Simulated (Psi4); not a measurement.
## CO: polarizability calculation

The run: polarizability calculation of CO, SMILES [C-]#[O+]. Method and program: HF/2ZaPa-NR, RHF (Psi4 1.11).

The geometry comes from this level: PBE0-D4/def2-TZVP.

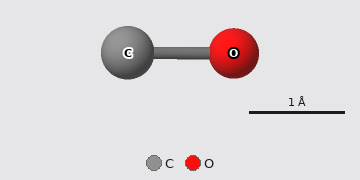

*The structure (ball-and-stick view, seen on its broad side).*

Bond lengths as drawn: C–O 1.12 Å.

Key numbers:

| quantity | value |
| --- | --- |
| outcome | converged |
| total energy | −112.763778 hartree |
| basis functions | 36 |
| HOMO | −15.11 eV |
| LUMO | 2.17 eV |
| dipole moment | 0.28 D |
| hardware | 1 thread of Intel Xeon @ 2.90GHz (Ice Lake), 16 GiB of memory available, shared host |
| wall time | 1.7 s |
| peak memory | 0.2 GiB |

Input file (job.in):
```
memory 1.6 GB

molecule {
  C      0.479900    -0.155100     0.247200
  O     -0.479900     0.155100    -0.247200
  symmetry c1
}

set {
  basis    2ZaPa-NR
  puream   true
  scf_type pk
}

E, wfn = properties('hf', properties=['dipole_polarizabilities'], return_wfn=True)
```

Run as:
```bash
psi4 -i job.in -o job.out -n 1
```

The program's output:
```
Psi4 1.11 release

   => Loading Basis Set <=

    Name: 2ZAPA-NR
    Role: ORBITAL
    Keyword: BASIS

         ---------------------------------------------------------
                                   SCF
                              RHF Reference
                        1 Threads,   1525 MiB Core
         ---------------------------------------------------------

  ==> Geometry <==

    Molecular point group: c1
    Full point group: C_inf_v

    Geometry (in Angstrom), charge = 0, multiplicity = 1:

       Center              X                  Y                   Z               Mass
    ------------   -----------------  -----------------  -----------------  -----------------
         C           -0.000000000000    -0.000000000000     0.641815696848    12.000000000000
         O            0.000000000000     0.000000000000    -0.481514815512    15.994914619570

  Running in c1 symmetry.

  Rotational constants: A = ************  B =      1.94849  C =      1.94849 [cm^-1]
  Rotational constants: A = ************  B =  58414.15024  C =  58414.15024 [MHz]
  Nuclear repulsion =   22.611783293223233

  Charge       = 0
  Multiplicity = 1
  Electrons    = 14
  Nalpha       = 7
  Nbeta        = 7

  ==> Algorithm <==

  SCF Algorithm Type is PK.
  DIIS enabled.
  MOM disabled.
  Fractional occupation disabled.
  Guess Type is SAD.
  Energy threshold   = 1.00e-06
  Density threshold  = 1.00e-06
  Integral threshold = 1.00e-12

  ==> Primary Basis <==

  Basis Set: 2ZAPA-NR
    Blend: 2ZAPA-NR
    Number of shells: 16
    Number of basis functions: 36
    Number of Cartesian functions: 38
    Spherical Harmonics?: true
    Max angular momentum: 2

  ==> Integral Setup <==

  Using in-core PK algorithm.
   Calculation information:
      Number of atoms:                   2
      Number of AO shells:              16
      Number of primitives:             45
      Number of atomic orbitals:        38
      Number of basis functions:        36

      Integral cutoff                 1.00e-12
      Number of threads:                 1

  Performing in-core PK
  Using 444222 doubles for integral storage.
  We computed 9316 shell quartets total.
  Whereas there are 9316 unique shell quartets.

  ==> DiskJK: Disk-Based J/K Matrices <==

    J tasked:                  Yes
    K tasked:                  Yes
    wK tasked:                  No
    Memory [MiB]:             1144
    Schwarz Cutoff:          1E-12

  Minimum eigenvalue in the overlap matrix is 4.5395721082E-03.
  Reciprocal condition number of the overlap matrix is 9.3298504707E-04.
    Using symmetric orthogonalization.

  ==> Pre-Iterations <==

  SCF Guess: Superposition of Atomic Densities via on-the-fly atomic UHF (no occupation information).

   -------------------------
    Irrep   Nso     Nmo
   -------------------------
     A         36      36
   -------------------------
    Total      36      36
   -------------------------

  ==> Iterations <==

                        Total Energy        Delta E     RMS |[F,P]|

   @RHF iter SAD:  -111.87867880586381   -1.11879e+02   0.00000e+00
   @RHF iter   1:  -112.73735598276869   -8.58677e-01   7.50939e-03 DIIS/ADIIS
   @RHF iter   2:  -112.74648240999551   -9.12643e-03   6.08279e-03 DIIS/ADIIS
   @RHF iter   3:  -112.76364442305197   -1.71620e-02   4.61159e-04 DIIS/ADIIS
   @RHF iter   4:  -112.76377573231238   -1.31309e-04   4.30196e-05 DIIS
   @RHF iter   5:  -112.76377749507490   -1.76276e-06   8.09013e-06 DIIS
   @RHF iter   6:  -112.76377757652145   -8.14465e-08   1.34173e-06 DIIS
   @RHF iter   7:  -112.76377757883736   -2.31591e-09   2.24896e-07 DIIS
  Energy and wave function converged.

  ==> Post-Iterations <==

    Orbital Energies [Eh]
    ---------------------

    Doubly Occupied:

       1A    -20.668848     2A    -11.370692     3A     -1.532590
       4A     -0.807736     5A     -0.644384     6A     -0.644384
       7A     -0.555303

    Virtual:

       8A      0.079828     9A      0.079828    10A      0.085184
      11A      0.107786    12A      0.174267    13A      0.174267
      14A      0.227976    15A      0.260868    16A      0.260868
      17A      0.362727    18A      0.569501    19A      0.820921
      20A      0.820921    21A      0.987027    22A      1.160078
      23A      1.417643    24A      1.417643    25A      1.445024
      26A      1.464951    27A      1.464951    28A      1.657399
      29A      1.657399    30A      1.996396    31A      2.508328
      32A      3.076169    33A      3.076169    34A      3.590044
      35A      3.590044    36A      4.138666

    Final Occupation by Irrep:
              A
    DOCC [     7 ]
    NA   [     7 ]
    NB   [     7 ]

  @RHF Final Energy:  -112.76377757883736

   => Energetics <=

    Nuclear Repulsion Energy =             22.6117832932232332
    One-Electron Energy =                -198.3032498146012870
    Two-Electron Energy =                  62.9276889425406978
    Total Energy =                       -112.7637775788373631

Computation Completed

Properties will be evaluated at   0.000000,   0.000000,   0.000000 [a0]

Properties computed using the HF density matrix

 Multipole Moments:

 ------------------------------------------------------------------------------------
     Multipole            Electronic (a.u.)      Nuclear  (a.u.)        Total (a.u.)
 ------------------------------------------------------------------------------------

 L = 1.  Multiply by 2.5417464519 to convert [e a0] to [Debye]
 Dipole X            :         -0.0000000            0.0000000           -0.0000000
 Dipole Y            :          0.0000000            0.0000000            0.0000000
 Dipole Z            :          0.1141628           -0.0023137            0.1118491
 Magnitude           :                                                    0.1118491

 ------------------------------------------------------------------------------------

         ---------------------------------------------------------
                       CPSCF Linear Response Solver
         ---------------------------------------------------------

   ==> Requested Responses <==

    Dipole polarizabilities

   ==> Coupled-Perturbed RHF Solver <==

    Maxiter             =         100
    Convergence         =   1.000E-06
    Number of equations =           3
   -----------------------------------------------------
     Iter   Residual RMS      Max RMS  Remain  Time [s]
   -----------------------------------------------------
    Guess      2.128e+00    2.305e+00       3         0
        1      7.226e-01    1.068e+00       3         0
        2      1.408e-01    2.166e-01       3         0
        3      4.019e-02    4.620e-02       3         0
        4      6.208e-03    7.584e-03       3         0
        5      1.058e-03    1.783e-03       3         0
        6      1.375e-04    2.884e-04       3         0
        7      1.491e-05    3.070e-05       3         0
        8      2.187e-06    4.127e-06       3         0
        9      3.092e-07    5.264e-07       0         0
   -----------------------------------------------------

    Solver has converged.

   ==> Response Properties <==

    => Dipole polarizabilities <=

              X          Y          Z
    ----- ---------- ---------- ----------
      X      8.97332   -0.00000   -0.00000
      Y     -0.00000    8.97332   -0.00000
      Z     -0.00000    0.00000   14.02863

	total time  =          0 seconds =       0.00 minutes

    Psi4 run time: 0:00:00.70
```

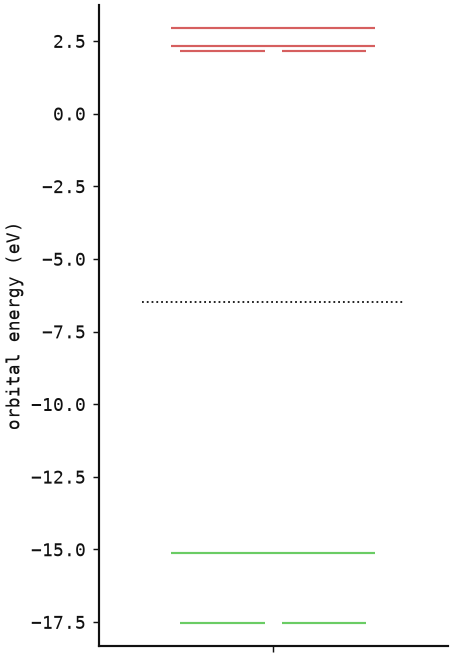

*Orbital energies near the frontier; the dotted line parts filled from empty levels, and levels within 0.02 eV of each other stand side by side.*

Highest filled −15.11 eV, lowest empty 2.17 eV, 17.28 eV apart.
